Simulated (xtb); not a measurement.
# SiH3O (SMILES O[SiH2]), step by step, part 2 of 2

xtb 6.7.1 later snapshot.

## (4) The harmonic vibrations at GFN-FF (H3, H4, H5 given mass 2.0141 u) (run 3)

File input.inp:

```
$chrg 0
$spin 1
$hess
   isotope: 3,2.0141
   isotope: 4,2.0141
   isotope: 5,2.0141
$end
```

File geom.xyz:

```xyz
5
start
O      0.325016    -0.431272     0.746713
Si     0.258061     0.277680    -0.757010
H      0.790733    -1.289252     0.823455
H     -1.154987    -0.009406    -0.742580
H     -0.218822     1.452239    -0.070578
```

The run is started by

```bash
$ xtb geom.xyz --gfnff --input input.inp --hess | tee run.log
```

Standard output, shortened:

```text
* xtb version 6.7.1
[...]
         ::                     SUMMARY                     ::
         :::::::::::::::::::::::::::::::::::::::::::::::::::::
         :: total energy              -0.491204313818 Eh    ::
         :: gradient norm              0.000165295928 Eh/a0 ::
         ::.................................................::
         :: bond energy               -0.455390790200 Eh    ::
         :: angle energy               0.000499195607 Eh    ::
         :: torsion energy             0.000277869039 Eh    ::
         :: repulsion energy           0.029320502001 Eh    ::
         :: electrostat energy        -0.064794720007 Eh    ::
         :: dispersion energy         -0.001118927926 Eh    ::
         :: HB energy                  0.000000000000 Eh    ::
         :: XB energy                  0.000000000000 Eh    ::
         :: bonded atm energy          0.000002557669 Eh    ::
         :: external energy            0.000000000000 Eh    ::
         :: add. restraining           0.000000000000 Eh    ::
         :: total charge               0.000000000000 e     ::
[...]
molecular dipole:
                 x           y           z       tot (Debye)
 q only:        0.134      -0.052      -0.615       1.606
           -------------------------------------------------
          |               Frequency Printout                |
[...]
 projected vibrational frequencies (cm⁻¹)
eigval :       -0.00    -0.00     0.00     0.00     0.00     0.00
eigval :       84.52   440.86   458.44   509.15   531.05   802.80
eigval :     1548.29  1583.24  2622.23
 reduced masses (amu)
    1:      3.89    2:      3.58    3:      5.93    4:      7.75    5:     10.57    6:      5.63
    7:      2.30    8:      2.17    9:      2.26   10:      2.17   11:      2.45   12:     14.12
   13:      2.12   14:      2.17   15:      2.24
 IR intensities (km·mol⁻¹)
[...]
          | TOTAL ENERGY               -0.491204313818 Eh   |
          | TOTAL ENTHALPY             -0.465552122633 Eh   |
          | TOTAL FREE ENERGY          -0.496545170070 Eh   |
          | GRADIENT NORM               0.000165295928 Eh/α |
[...]
[WARNING] Runtime exception occurred
-1- gfnff_setup: Could not read topology file.
########################################################################
[...]
```

Standard error:

```text
normal termination of xtb
```

It also wrote vibspectrum:

```text
$vibrational spectrum
#  mode     symmetry     wave number   IR intensity    selection rules
#                         cm**(-1)      (km*mol⁻¹)        IR
     1                      -0.00         0.00000          -
     2                      -0.00         0.00000          -
     3                       0.00         0.00000          -
     4                       0.00         0.00000          -
     5                       0.00         0.00000          -
     6                       0.00         0.00000          -
     7        a             84.52        34.49727         YES
     8        a            440.86         2.26747         YES
     9        a            458.44         1.46877         YES
    10        a            509.15         4.99940         YES
    11        a            531.05        18.52685         YES
    12        a            802.80         3.67072         YES
    13        a           1548.29         1.38441         YES
    14        a           1583.24         1.73145         YES
    15        a           2622.23        39.81936         YES
$end
```

It took 0.014 s on 1 thread of Arm Neoverse V1, shared host.

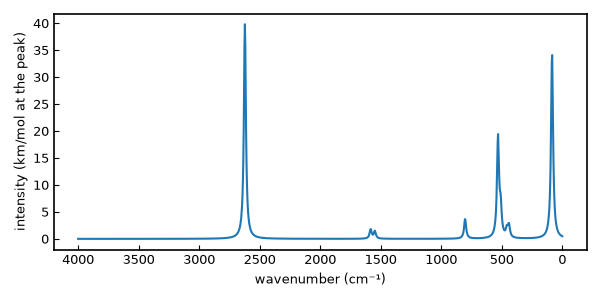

Harmonic infrared spectrum, unscaled, lines broadened by 10 cm⁻¹.

## (5) Vibrational wavenumbers at GFN-FF (H4 given mass 2.0141 u) (run 4)

File detailed.inp:

```
$hess
   isotope: 4,2.0141
$end
```

File start.xyz:

```xyz
5

O      0.32502    -0.43127     0.74671
Si     0.25806     0.27768    -0.75701
H      0.79073    -1.28925     0.82346
H     -1.15499    -0.00941    -0.74258
H     -0.21882     1.45224    -0.07058
```

The run is started by

```bash
$ xtb start.xyz --uhf 1 --gfnff --input detailed.inp --hess > out.txt 2> xtb.err
```

Standard output, shortened:

```text
* xtb version 6.7.1
[...]
         ::                     SUMMARY                     ::
Molecule has no symmetry elements
It seems to be the C1 point group
         :::::::::::::::::::::::::::::::::::::::::::::::::::::
         :: total energy              -0.491204315529 Eh    ::
         :: gradient norm              0.000161968243 Eh/a0 ::
         ::.................................................::
         :: bond energy               -0.455391118292 Eh    ::
         :: angle energy               0.000499284727 Eh    ::
         :: torsion energy             0.000277866114 Eh    ::
         :: repulsion energy           0.029320963805 Eh    ::
         :: electrostat energy        -0.064794941719 Eh    ::
         :: dispersion energy         -0.001118927888 Eh    ::
         :: HB energy                  0.000000000000 Eh    ::
         :: XB energy                  0.000000000000 Eh    ::
         :: bonded atm energy          0.000002557724 Eh    ::
         :: external energy            0.000000000000 Eh    ::
[...]
molecular dipole:
                 x           y           z       tot (Debye)
 q only:        0.134      -0.052      -0.615       1.606
           -------------------------------------------------
          |               Frequency Printout                |
[...]
 projected vibrational frequencies (cm⁻¹)
eigval :       -0.00    -0.00    -0.00    -0.00     0.00     0.00
eigval :      111.94   458.69   597.98   629.68   697.26   827.77
eigval :     1564.67  2177.51  3601.01
 reduced masses (amu)
    1:      4.37    2:      8.20    3:      9.69    4:      6.33    5:      6.47    6:      1.68
    7:      1.14    8:      2.25    9:      1.15   10:      1.18   11:      1.41   12:      3.81
   13:      2.14   14:      1.04   15:      1.07
 IR intensities (km·mol⁻¹)
[...]
          | TOTAL ENERGY               -0.491204315529 Eh   |
          | TOTAL ENTHALPY             -0.460987519056 Eh   |
          | TOTAL FREE ENERGY          -0.491021060333 Eh   |
          | GRADIENT NORM               0.000161968243 Eh/α |
[...]
[WARNING] Runtime exception occurred
-1- gfnff_setup: Could not read topology file.
########################################################################
[...]
```

Standard error:

```text
normal termination of xtb
```

Wall time 0.014 s (1 thread of Arm Neoverse V1, shared host).

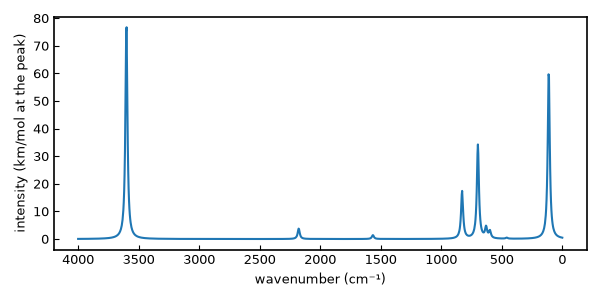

Harmonic infrared spectrum, unscaled, lines broadened by 10 cm⁻¹.

## (6) The harmonic vibrations at GFN-FF (H3, H5 given mass 2.0141 u) (run 5)

File detailed.inp:

```
$hess
   isotope: 3,2.0141
   isotope: 5,2.0141
$end
```

File struc.xyz:

```xyz
5

O      0.325016    -0.431272     0.746713
Si     0.258061     0.277680    -0.757010
H      0.790733    -1.289252     0.823455
H     -1.154987    -0.009406    -0.742580
H     -0.218822     1.452239    -0.070578
```

The run is started by

```bash
$ xtb struc.xyz -I detailed.inp --gff --hess --uhf 1 | tee out.txt
```

Standard output, shortened:

```text
* xtb version 6.7.1
[...]
         ::                     SUMMARY                     ::
Molecule has no symmetry elements
It seems to be the C1 point group
         :::::::::::::::::::::::::::::::::::::::::::::::::::::
         :: total energy              -0.491204313818 Eh    ::
         :: gradient norm              0.000165295928 Eh/a0 ::
         ::.................................................::
         :: bond energy               -0.455390790200 Eh    ::
         :: angle energy               0.000499195607 Eh    ::
         :: torsion energy             0.000277869039 Eh    ::
         :: repulsion energy           0.029320502001 Eh    ::
         :: electrostat energy        -0.064794720007 Eh    ::
         :: dispersion energy         -0.001118927926 Eh    ::
         :: HB energy                  0.000000000000 Eh    ::
         :: XB energy                  0.000000000000 Eh    ::
         :: bonded atm energy          0.000002557669 Eh    ::
         :: external energy            0.000000000000 Eh    ::
[...]
molecular dipole:
                 x           y           z       tot (Debye)
 q only:        0.134      -0.052      -0.615       1.606
           -------------------------------------------------
          |               Frequency Printout                |
[...]
 projected vibrational frequencies (cm⁻¹)
eigval :       -0.00    -0.00    -0.00     0.00     0.00     0.00
eigval :       86.62   447.23   528.57   597.73   637.60   804.24
eigval :     1565.85  2175.87  2622.23
 reduced masses (amu)
    1:      6.02    2:      4.65    3:     10.25    4:      8.40    5:      9.00    6:      1.81
    7:      2.14    8:      2.19    9:      2.40   10:      1.19   11:      1.17   12:     12.44
   13:      2.14   14:      1.04   15:      2.24
 IR intensities (km·mol⁻¹)
[...]
          | TOTAL ENERGY               -0.491204313818 Eh   |
          | TOTAL ENTHALPY             -0.463655237001 Eh   |
          | TOTAL FREE ENERGY          -0.494186864847 Eh   |
          | GRADIENT NORM               0.000165295928 Eh/α |
[...]
[WARNING] Runtime exception occurred
-1- gfnff_setup: Could not read topology file.
########################################################################
[...]
```

Standard error:

```text
normal termination of xtb
```

Run time: 0.018 s. Hardware: 1 thread of Arm Neoverse V1, shared host.

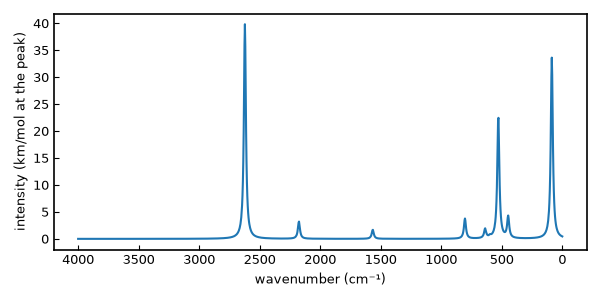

Harmonic infrared spectrum, unscaled, lines broadened by 10 cm⁻¹.

## (7) Summary of results

The summary covers parts 1 to 2.

| quantity | value |
| --- | --- |
| run 1, GFN-FF: steric energy (arbitrary zero) | -0.49120 Eh |
| run 1, GFN-FF: dipole moment (from atomic charges) | 1.61 D |
| run 1, GFN-FF: dispersion energy | -2.94 kJ/mol |
| run 2, GFN-FF: lowest harmonic wavenumber | 115 cm⁻¹ |
| run 2, GFN-FF: highest harmonic wavenumber | 3601 cm⁻¹ |
| run 2, GFN-FF: zero-point energy | 71.1 kJ/mol |
| run 3, GFN-FF: lowest harmonic wavenumber | 85 cm⁻¹ |
| run 3, GFN-FF: highest harmonic wavenumber | 2622 cm⁻¹ |
| run 3, GFN-FF: zero-point energy | 52.9 kJ/mol |
| run 4, GFN-FF: lowest harmonic wavenumber | 112 cm⁻¹ |
| run 4, GFN-FF: zero-point energy | 65.7 kJ/mol |
| run 5, GFN-FF: lowest harmonic wavenumber | 87 cm⁻¹ |
| run 5, GFN-FF: zero-point energy | 58.3 kJ/mol |

The optimisation (run 1, GFN-FF) took 27 steps and changed the energy by -0.660 eV. All 9 modes (run 2, GFN-FF) are real, so the shape is a minimum at this level. All 9 modes (run 3, GFN-FF) are real, so the shape is a minimum at this level. All 9 modes (run 4, GFN-FF) are real, so the shape is a minimum at this level. All 9 modes (run 5, GFN-FF) are real, so the shape is a minimum at this level.
